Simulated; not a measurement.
## Geometry relaxation, with input and output: CH₅FO₃Si (part 1 of 2)

CH₅FO₃Si, SMILES O[Si](O)(O)CF, computed with RKS PBE-D4/STO-3G.

It belongs to a series of runs on one base structure; here: end point A relaxed. Figures and captions count atoms from 1; the log counts them from 0 in places.

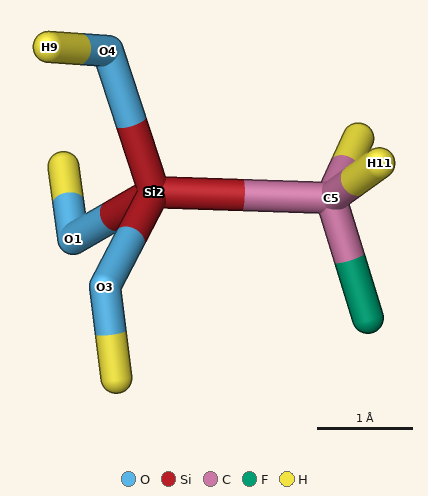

Fig. 1: The starting structure (stick view, seen at a tilt; atoms are numbered from 1 in the order of the input). Bond lengths as drawn: C–F 1.34 Å, C–H 1.07 to 1.11 Å, C–Si 1.88 Å, H–O 0.98 to 1.01 Å and O–Si 1.63 to 1.64 Å.

### The input
```yaml
crystal:
  periodic: [false, false, false]
  atoms:
    - { symbol: O, position_ang: [-1.3821, -1.1198, -0.3897] }
    - { symbol: Si, position_ang: [-0.2529, -0.1358, 0.2783] }
    - { symbol: O, position_ang: [0.5551, -1.1174, 1.3034] }
    - { symbol: O, position_ang: [-0.9663, 0.97, 1.24] }
    - { symbol: C, position_ang: [0.8589, 0.6819, -1.0005] }
    - { symbol: F, position_ang: [1.5453, -0.2504, -1.6733] }
    - { symbol: H, position_ang: [-2.1868, -0.5873, -0.6999] }
    - { symbol: H, position_ang: [0.9628, -1.912, 0.894] }
    - { symbol: H, position_ang: [-0.9286, 0.7941, 2.2335] }
    - { symbol: H, position_ang: [0.2813, 1.2736, -1.6814] }
    - { symbol: H, position_ang: [1.5787, 1.3461, -0.4838] }
basis:
  gaussian: { orbitals: STO-3G }
hamiltonian:
  xc: pbe
  dispersion: d4
relax:
  f_tol: 0.015
  max_steps: 40
```

Machine: 1 thread of Intel Xeon (Granite Rapids), 128 GiB of memory available, shared host.

Run as:
```bash
dft run input.yaml --threads 1 --pin off --max-ram 2048MiB --backend cpu --events-out ev --progress --plain --runs-dir out
```

### Log
```
The last accepted step is kept in [file] (removed where the run ends without a failure and the disk answers)
Engine: dft, x86_64-unknown-linux-gnu
Functional definition: PBE
  parameter kappa = 0.804
  parameter beta = 0.06672455060314922
  exchange = pbe_x(kappa = kappa, mu = beta*pi^2/3)
  correlation = pbe_c(beta = beta)
575 factors; integrals over basis functions are off by at most 9.7e-6 eV
mean field evaluation 1: about -17605.7788 eV, gradient 3.4e1 eV
mean field evaluation 2: about -17602.2097 eV, gradient 5.0e1 eV
mean field evaluation 4: about -17609.4425 eV, gradient 2.3e0 eV
mean field evaluation 8: about -17609.3779 eV, gradient 3.2e-2 eV
mean field -17609.37794115 eV, -647.1327032722 hartree, gradient 5.2e-5 eV, S^2 0.000000; 0 other end points of the search recorded, 0 dependent functions left out
the calculation of the forces begins
reference -17609.37796506 eV, -647.1327041510 hartree; 29, 29 occupied and 10, 10 virtual orbitals, 575 factors
relax step   1: F+E_penalty+E_count = -17609.60633648 eV  Δ(F+E_penalty+E_count) = +0.000e0 eV  max|allowed force component| = 3.256e0 eV/Å  Δτ_max = 0.0000 Å  (22 SCF iters, accepted)
these checks for a lower state are left out or cut short: starts, cluster_reference, orbital_swaps, neighbouring_geometries, increment
575 factors; integrals over basis functions are off by at most 9.7e-6 eV
mean field evaluation 16: about -17610.0859 eV, gradient 1.2e-1 eV
mean field -17609.99716097 eV, -647.1554591808 hartree, gradient 1.0e-5 eV, S^2 0.000000; 0 other end points of the search recorded, 0 dependent functions left out
[... from here on the field's lines of each further geometry are left out, up to the last ...]
relax step   2: F+E_penalty+E_count = -17610.22293680 eV  Δ(F+E_penalty+E_count) = -6.166e-1 eV  max|allowed force component| = 1.921e0 eV/Å  Δτ_max = 0.0949 Å  (26 SCF iters, accepted)
relax step   3: F+E_penalty+E_count = -17610.47487752 eV  Δ(F+E_penalty+E_count) = -2.519e-1 eV  max|allowed force component| = 4.482e-1 eV/Å  Δτ_max = 0.1040 Å  (25 SCF iters, accepted)
relax step   4: F+E_penalty+E_count = -17610.47398702 eV  Δ(F+E_penalty+E_count) = +8.905e-4 eV  max|allowed force component| = 1.035e0 eV/Å  Δτ_max = 0.1542 Å  (32 SCF iters, rejected (line search))
relax step   5: F+E_penalty+E_count = -17610.52707879 eV  Δ(F+E_penalty+E_count) = -5.220e-2 eV  max|allowed force component| = 2.536e-1 eV/Å  Δτ_max = 0.0758 Å  (25 SCF iters, accepted)
relax step   6: F+E_penalty+E_count = -17610.54572066 eV  Δ(F+E_penalty+E_count) = -1.864e-2 eV  max|allowed force component| = 1.596e-1 eV/Å  Δτ_max = 0.1000 Å  (25 SCF iters, accepted)
relax step   7: F+E_penalty+E_count = -17610.57100086 eV  Δ(F+E_penalty+E_count) = -2.528e-2 eV  max|allowed force component| = 1.019e-1 eV/Å  Δτ_max = 0.1498 Å  (30 SCF iters, accepted)
relax step   8: F+E_penalty+E_count = -17610.58284451 eV  Δ(F+E_penalty+E_count) = -1.184e-2 eV  max|allowed force component| = 1.827e-1 eV/Å  Δτ_max = 0.2000 Å  (32 SCF iters, accepted)
relax step   9: F+E_penalty+E_count = -17610.58891382 eV  Δ(F+E_penalty+E_count) = -6.069e-3 eV  max|allowed force component| = 6.721e-2 eV/Å  Δτ_max = 0.1910 Å  (26 SCF iters, accepted)
relax step  10: F+E_penalty+E_count = -17610.59276908 eV  Δ(F+E_penalty+E_count) = -3.855e-3 eV  max|allowed force component| = 4.112e-2 eV/Å  Δτ_max = 0.0814 Å  (24 SCF iters, accepted)
relax step  11: F+E_penalty+E_count = -17610.58873249 eV  Δ(F+E_penalty+E_count) = +4.037e-3 eV  max|allowed force component| = 6.552e-1 eV/Å  Δτ_max = 0.1141 Å  (26 SCF iters, rejected (line search))
relax step  12: F+E_penalty+E_count = -17610.59512406 eV  Δ(F+E_penalty+E_count) = -2.355e-3 eV  max|allowed force component| = 1.877e-2 eV/Å  Δτ_max = 0.0570 Å  (26 SCF iters, accepted)
relax step  13: F+E_penalty+E_count = -17610.59426166 eV  Δ(F+E_penalty+E_count) = +8.624e-4 eV  max|allowed force component| = 3.978e-1 eV/Å  Δτ_max = 0.0967 Å  (25 SCF iters, rejected (line search))
relax step  14: F+E_penalty+E_count = -17610.59672765 eV  Δ(F+E_penalty+E_count) = -1.604e-3 eV  max|allowed force component| = 1.886e-2 eV/Å  Δτ_max = 0.0483 Å  (25 SCF iters, accepted)
relax step  15: F+E_penalty+E_count = -17610.59815476 eV  Δ(F+E_penalty+E_count) = -1.427e-3 eV  max|allowed force component| = 4.467e-2 eV/Å  Δτ_max = 0.0496 Å  (26 SCF iters, accepted)
relax step  16: F+E_penalty+E_count = -17610.59938696 eV  Δ(F+E_penalty+E_count) = -1.232e-3 eV  max|allowed force component| = 1.064e-1 eV/Å  Δτ_max = 0.0747 Å  (25 SCF iters, accepted)
relax step  17: F+E_penalty+E_count = -17610.60072970 eV  Δ(F+E_penalty+E_count) = -1.343e-3 eV  max|allowed force component| = 1.593e-1 eV/Å  Δτ_max = 0.0606 Å  (24 SCF iters, accepted)
relax step  18: F+E_penalty+E_count = -17610.60269033 eV  Δ(F+E_penalty+E_count) = -1.961e-3 eV  max|allowed force component| = 1.894e-1 eV/Å  Δτ_max = 0.0761 Å  (25 SCF iters, accepted)
relax step  19: F+E_penalty+E_count = -17610.60515885 eV  Δ(F+E_penalty+E_count) = -2.469e-3 eV  max|allowed force component| = 2.264e-1 eV/Å  Δτ_max = 0.0872 Å  (25 SCF iters, accepted)
relax step  20: F+E_penalty+E_count = -17610.60826123 eV  Δ(F+E_penalty+E_count) = -3.102e-3 eV  max|allowed force component| = 2.804e-1 eV/Å  Δτ_max = 0.0936 Å  (25 SCF iters, accepted)
relax step  21: F+E_penalty+E_count = -17610.61289485 eV  Δ(F+E_penalty+E_count) = -4.634e-3 eV  max|allowed force component| = 3.240e-1 eV/Å  Δτ_max = 0.0997 Å  (26 SCF iters, accepted)
relax step  22: F+E_penalty+E_count = -17610.62051679 eV  Δ(F+E_penalty+E_count) = -7.622e-3 eV  max|allowed force component| = 2.329e-1 eV/Å  Δτ_max = 0.0686 Å  (24 SCF iters, accepted)
relax step  23: F+E_penalty+E_count = -17610.64453650 eV  Δ(F+E_penalty+E_count) = -2.402e-2 eV  max|allowed force component| = 6.369e-1 eV/Å  Δτ_max = 0.1953 Å  (27 SCF iters, accepted)
relax step  24: F+E_penalty+E_count = -17610.70548536 eV  Δ(F+E_penalty+E_count) = -6.095e-2 eV  max|allowed force component| = 9.018e-1 eV/Å  Δτ_max = 0.1953 Å  (27 SCF iters, accepted)
relax step  25: F+E_penalty+E_count = -17610.83332246 eV  Δ(F+E_penalty+E_count) = -1.278e-1 eV  max|allowed force component| = 5.280e-1 eV/Å  Δτ_max = 0.1933 Å  (27 SCF iters, accepted)
relax step  26: F+E_penalty+E_count = -17610.83042819 eV  Δ(F+E_penalty+E_count) = +2.894e-3 eV  max|allowed force component| = 7.106e-1 eV/Å  Δτ_max = 0.1934 Å  (26 SCF iters, rejected (line search))
relax step  27: F+E_penalty+E_count = -17610.88821569 eV  Δ(F+E_penalty+E_count) = -5.489e-2 eV  max|allowed force component| = 3.856e-1 eV/Å  Δτ_max = 0.0893 Å  (27 SCF iters, accepted)
relax step  28: F+E_penalty+E_count = -17610.89969939 eV  Δ(F+E_penalty+E_count) = -1.148e-2 eV  max|allowed force component| = 1.226e-1 eV/Å  Δτ_max = 0.0794 Å  (28 SCF iters, accepted)
relax step  29: F+E_penalty+E_count = -17610.90530387 eV  Δ(F+E_penalty+E_count) = -5.604e-3 eV  max|allowed force component| = 5.367e-2 eV/Å  Δτ_max = 0.0288 Å  (28 SCF iters, accepted)
relax step  30: F+E_penalty+E_count = -17610.90577374 eV  Δ(F+E_penalty+E_count) = -4.699e-4 eV  max|allowed force component| = 1.476e-2 eV/Å  Δτ_max = 0.0085 Å  (27 SCF iters, accepted)
relax step  31: F+E_penalty+E_count = -17610.90600347 eV  Δ(F+E_penalty+E_count) = -2.297e-4 eV  max|allowed force component| = 1.595e-2 eV/Å  Δτ_max = 0.0110 Å  (27 SCF iters, accepted)
the calculation of the forces begins
reference -17610.68227151 eV, -647.1806365288 hartree; 29, 29 occupied and 10, 10 virtual orbitals, 579 factors
relax step  32: F+E_penalty+E_count = -17610.90610672 eV  Δ(F+E_penalty+E_count) = -1.032e-4 eV  max|allowed force component| = 1.149e-2 eV/Å  Δτ_max = 0.0144 Å  (27 SCF iters, accepted)
```

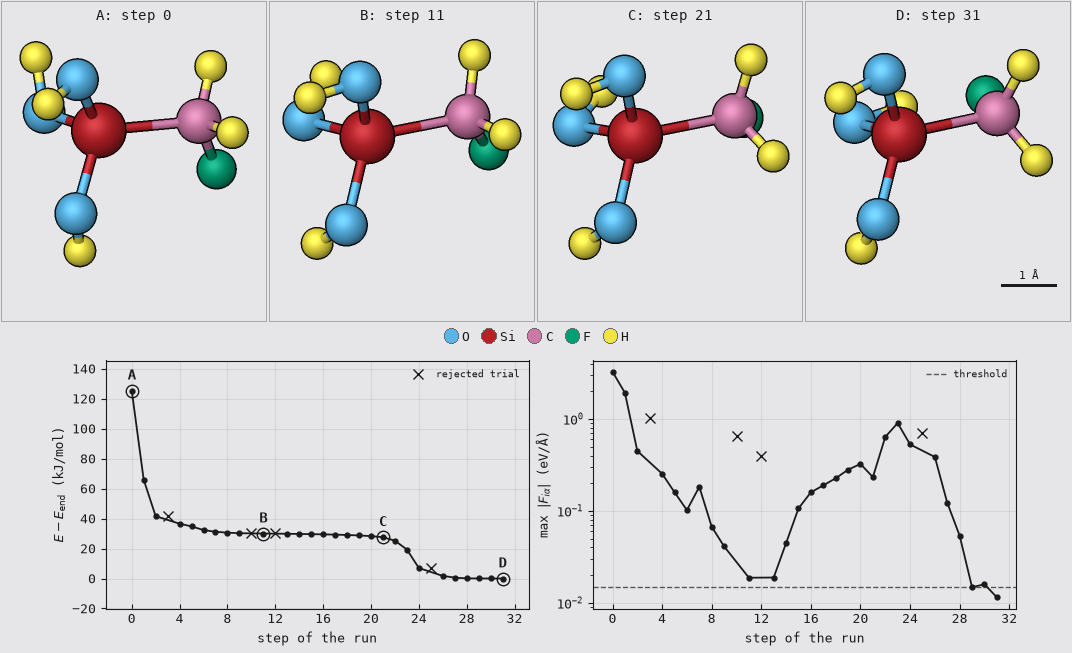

Fig. 2: Frames of the relaxation (ball-and-stick view, seen at a tilt) above the curves, on which the letters mark them (the first geometry is step 0 here and step 1 in the log).

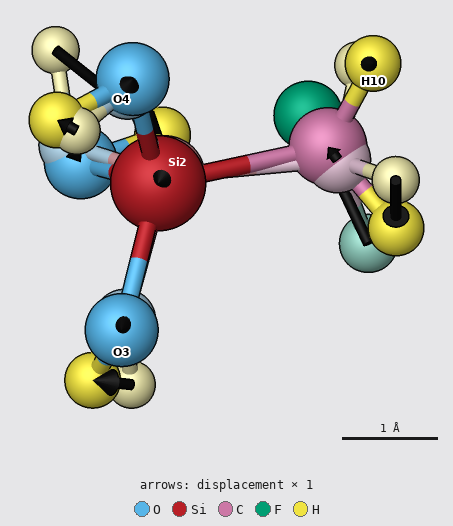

Fig. 3: Start (faint) and end (solid) with the displacements as black arrows, at true length (ball-and-stick view, seen at a tilt). The two geometries are laid on each other by the best rigid fit. The atom that moves furthest after the best rigid fit is F6 (1.56 Å). Largest moves by element: F 1.56 Å, H 1.52 Å, O 0.43 Å, Si 0.21 Å, C 0.17 Å. Among the contacts that change: C5–F6 1.339 → 1.452 Å, Si2–O3 1.633 → 1.726 Å, Si2–O4 1.630 → 1.719 Å, O1–Si2 1.640 → 1.711 Å. Among the angles that change: O1–Si2–C5 113.0° → 97.2°, Si2–O1–H7 110.9° → 96.0°, Si2–O4–H9 116.5° → 102.6°. After 31 geometry steps the energy has fallen by 125.4 kJ/mol. Largest force component: 3.3 eV/Å at the start, 0.011 eV/Å at the end. The line search rejected the trial steps at points 3, 10, 12, 25 (counted from 0) and went back. (Atoms are counted from 1 in the order of the input.)

```
579 factors; integrals over basis functions are off by at most 1.8e-5 eV
mean field -17610.68224864 eV, -647.1806356884 hartree, gradient 1.4e-5 eV, S^2 0.000000; 1 other end points of the search recorded, 0 dependent functions left out
the calculation of the forces begins
reference -17610.68227151 eV, -647.1806365288 hartree; 29, 29 occupied and 10, 10 virtual orbitals, 579 factors
Total energy: -17610.90612959 eV, -647.1888631614 hartree
Atom 0 at    -1.167512    -1.204850    -0.457319 Å, force     0.000300    -0.000088    -0.002250 eV/Å
Atom 1 at    -0.237876    -0.116190     0.480160 Å, force    -0.001959     0.005481     0.004446 eV/Å
Atom 2 at     0.607385    -0.969159     1.720555 Å, force     0.001570     0.000309    -0.005236 eV/Å
Atom 3 at    -1.007381     1.179060     1.308087 Å, force    -0.005524     0.006373    -0.003200 eV/Å
Atom 4 at     0.723959     0.705540    -0.987575 Å, force     0.011494    -0.003205     0.001707 eV/Å
Atom 5 at     0.175128     0.049207    -2.161269 Å, force    -0.006976    -0.003491    -0.005009 eV/Å
Atom 6 at    -0.804438    -0.876766    -1.401939 Å, force    -0.000030    -0.001438     0.000858 eV/Å
Atom 7 at     0.634655    -1.932023     1.344188 Å, force     0.002565    -0.004492     0.000141 eV/Å
Atom 8 at    -1.234347     0.757816     2.224409 Å, force     0.000534    -0.000802     0.001721 eV/Å
Atom 9 at     0.545034     1.806287    -1.074458 Å, force    -0.001192    -0.000849     0.005363 eV/Å
Atom 10 at     1.830793     0.544079    -0.974238 Å, force    -0.000782     0.002201     0.001459 eV/Å
Dipole moment:     0.221568    -0.051954    -0.058153 e Å
```

### Trajectory as extended XYZ (Å, eV, eV/Å), 32 frames, from step=1 to step=32
```
11
Properties=species:S:1:pos:R:3:forces:R:3 step=1 energy=-17609.60634
O    -1.3821   -1.1198   -0.3897   -1.3386  -1.9150  -1.1193
Si   -0.2529   -0.1358    0.2783    0.3668   0.0552   0.1104
O     0.5551   -1.1174    1.3034    0.5965   0.3067   2.7437
O    -0.9663    0.9700    1.2400   -1.2702   2.7349   0.5234
C     0.8589    0.6819   -1.0005   -0.5327   1.3996   2.1693
F     1.5453   -0.2504   -1.6733    2.4124  -3.2555  -2.5013
H    -2.1868   -0.5873   -0.6999   -0.2654   0.4359  -0.1603
H     0.9628   -1.9120    0.8940    0.7055  -1.4758  -1.1897
H    -0.9286    0.7941    2.2335    0.3385  -0.7059   0.2417
H     0.2813    1.2736   -1.6814   -1.1653   1.5826  -1.1999
H     1.5787    1.3461   -0.4838    0.1525   0.8373   0.3820
11
Properties=species:S:1:pos:R:3:forces:R:3 step=2 energy=-17610.22294
O    -1.4186   -1.1429   -0.3894   -0.9231  -1.2029  -0.6309
Si   -0.2618   -0.1602    0.3132    0.4534  -0.1395  -0.5444
O     0.5652   -1.1459    1.3654    0.6337  -0.3667   1.6665
O    -0.9608    1.0184    1.2493   -0.7629   1.9206   0.2729
C     0.8640    0.6692   -1.0101   -0.0994   0.6220   0.4446
F     1.6021   -0.2670   -1.7475    0.4657  -0.4684  -0.4980
H    -2.1850   -0.5673   -0.7515    0.0994   0.2861   0.0063
H     0.9792   -1.9552    0.9168    0.0219  -0.1989  -0.6064
H    -0.9213    0.7973    2.2412    0.2352  -0.5862   0.1495
H     0.2512    1.3113   -1.6870   -0.1968   0.1428  -0.2425
H     1.5512    1.3854   -0.4799    0.0729  -0.0089  -0.0176
11
Properties=species:S:1:pos:R:3:forces:R:3 step=3 energy=-17610.47488
O    -1.4677   -1.1894   -0.3814   -0.4265  -0.1563  -0.1835
Si   -0.2617   -0.2008    0.3454    0.1753   0.1566  -0.4139
O     0.5766   -1.1854    1.4609    0.1909  -0.2292   0.3801
O    -0.9272    1.0998    1.2424   -0.0553   0.3455   0.1604
C     0.8578    0.6684   -1.0063    0.1205   0.0140  -0.4397
F     1.6285   -0.2253   -1.8211   -0.3535   0.3747   0.3659
H    -2.1423   -0.5330   -0.8275    0.4482  -0.0925   0.2232
H     0.9735   -1.9855    0.9414   -0.1931   0.2407  -0.1460
H    -0.9118    0.7814    2.2247    0.0026  -0.1857  -0.1134
H     0.1936    1.3114   -1.6679    0.1989  -0.2696   0.2052
H     1.5462    1.4014   -0.4900   -0.1080  -0.1984  -0.0384
11
Properties=species:S:1:pos:R:3:forces:R:3 step=4 energy=-17610.47399 accepted=F
O    -1.4755   -1.2038   -0.3409    0.4770  -0.0695   0.5867
Si   -0.2433   -0.1737    0.3397   -0.4767  -0.7467   1.0355
O     0.5909   -1.1912    1.4870   -0.3752   0.6110  -0.3071
O    -0.7972    1.1781    1.2695    0.1146   0.0392  -0.5559
C     0.8228    0.6386   -1.0127    0.2131   0.1131   0.2079
F     1.5441   -0.2544   -1.8372    0.0767   0.0085  -0.1729
H    -2.0203   -0.5254   -0.8772   -0.4030   0.3233  -0.4478
H     1.0076   -1.8884    0.8617    0.2297  -0.4358  -0.1501
H    -1.0414    0.7524    2.1689   -0.1438  -0.2332   0.3302
H     0.1627    1.3135   -1.6131    0.0689   0.1561  -0.2084
H     1.5149    1.2973   -0.4250    0.2186   0.2340  -0.3183
11
Properties=species:S:1:pos:R:3:forces:R:3 step=5 energy=-17610.52708
O    -1.4835   -1.2032   -0.3438    0.0355   0.0427   0.0911
Si   -0.2534   -0.1929    0.3460   -0.0013  -0.0010   0.0923
O     0.5822   -1.1861    1.4818    0.0330  -0.0474  -0.1086
O    -0.8701    1.1413    1.2523    0.0239  -0.1043   0.2293
C     0.8487    0.6640   -1.0107    0.0949  -0.0323  -0.2129
F     1.6060   -0.2248   -1.8241   -0.1135   0.0974   0.1025
H    -2.0837   -0.5246   -0.8447    0.0675  -0.0076  -0.0264
H     0.9641   -1.9597    0.9096   -0.0911   0.1029   0.0328
H    -0.9717    0.7392    2.2053   -0.0422   0.0401  -0.2536
H     0.1877    1.3052   -1.6603    0.0104  -0.0519   0.0318
H     1.5390    1.3845   -0.4909   -0.0171  -0.0386   0.0219
11
Properties=species:S:1:pos:R:3:forces:R:3 step=6 energy=-17610.54572
O    -1.4840   -1.1876   -0.3094    0.0147   0.0675   0.0787
Si   -0.2413   -0.1852    0.3681    0.0192   0.0072  -0.0258
O     0.5999   -1.1896    1.4882    0.0105  -0.0107  -0.0482
O    -0.8317    1.1545    1.2794    0.0238  -0.0786   0.1596
C     0.8357    0.6642   -1.0152    0.0117  -0.0573  -0.0463
F     1.5645   -0.2379   -1.8362   -0.0470   0.0814   0.0505
H    -2.0049   -0.5201   -0.9061    0.0435  -0.0546  -0.0173
H     0.9538   -1.9682    0.9072   -0.0656   0.0497   0.0049
H    -1.0297    0.7286    2.2039   -0.0347   0.0345  -0.1453
H     0.1639    1.3049   -1.6524    0.0140  -0.0203   0.0151
H     1.5393    1.3795   -0.5069    0.0098  -0.0186  -0.0259
11
Properties=species:S:1:pos:R:3:forces:R:3 step=7 energy=-17610.57100
O    -1.4582   -1.2026   -0.2169    0.0032   0.0871  -0.0420
Si   -0.2154   -0.1593    0.3880    0.0835  -0.0596   0.0699
O     0.6604   -1.1675    1.4792    0.0199  -0.0172  -0.0346
O    -0.7831    1.1838    1.3030   -0.0004  -0.0265   0.0896
C     0.8363    0.6824   -1.0153    0.0464   0.0771  -0.0957
F     1.4546   -0.2257   -1.9174   -0.0814   0.0817   0.0647
H    -1.9070   -0.6251   -0.9490    0.0037  -0.0479  -0.0127
H     0.8526   -2.0061    0.9045   -0.0327   0.0253   0.0605
H    -1.1680    0.7370    2.1547    0.0139   0.0239  -0.0971
H     0.1715    1.3961   -1.5804    0.0458  -0.0558   0.0031
H     1.6217    1.3299   -0.5297   -0.1019  -0.0881  -0.0056
11
Properties=species:S:1:pos:R:3:forces:R:3 step=8 energy=-17610.58285
O    -1.4137   -1.2188   -0.2031   -0.0029  -0.0115   0.0005
Si   -0.1721   -0.1703    0.3914   -0.0508   0.1827  -0.0362
O     0.7071   -1.1664    1.4898    0.0086  -0.1547  -0.1408
O    -0.7315    1.1837    1.2963   -0.0245  -0.0319   0.0415
C     0.8271    0.7111   -1.0306    0.0421  -0.0742   0.0423
F     1.4110   -0.1665   -1.9807   -0.0405   0.0482   0.0097
H    -1.8420   -0.6702   -0.9681    0.0344  -0.0294   0.0023
H     0.6979   -2.0831    1.0051    0.0035   0.0958   0.1084
H    -1.1879    0.7441    2.1145    0.0293   0.0154  -0.0321
H     0.1434    1.4418   -1.5477    0.0150  -0.0414   0.0176
H     1.6261    1.3376   -0.5464   -0.0142   0.0011  -0.0131
11
Properties=species:S:1:pos:R:3:forces:R:3 step=9 energy=-17610.58891
O    -1.4153   -1.2026   -0.2059    0.0211   0.0383   0.0006
Si   -0.1777   -0.1549    0.4002    0.0343  -0.0236   0.0335
O     0.7040   -1.1653    1.4835    0.0103   0.0103   0.0046
O    -0.7082    1.1949    1.3275   -0.0196  -0.0247  -0.0124
C     0.8031    0.7163   -1.0290    0.0277   0.0646  -0.0672
F     1.3728   -0.1548   -1.9926   -0.0231  -0.0239   0.0122
H    -1.7030   -0.7354   -1.0817   -0.0388  -0.0405  -0.0046
H     0.5964   -2.0997    1.0553   -0.0252  -0.0028  -0.0042
H    -1.1171    0.7514    2.1671    0.0001   0.0005   0.0065
H     0.1047    1.4394   -1.5355    0.0033   0.0046  -0.0033
H     1.6057    1.3536   -0.5683    0.0098  -0.0027   0.0344
```

Run time: the PBE-D4/STO-3G relaxation behind this (11 atoms in its input) took 60 s of wall time on one thread of Intel Xeon 6975P-C (Granite Rapids). The machine was shared, and the program was a development build.
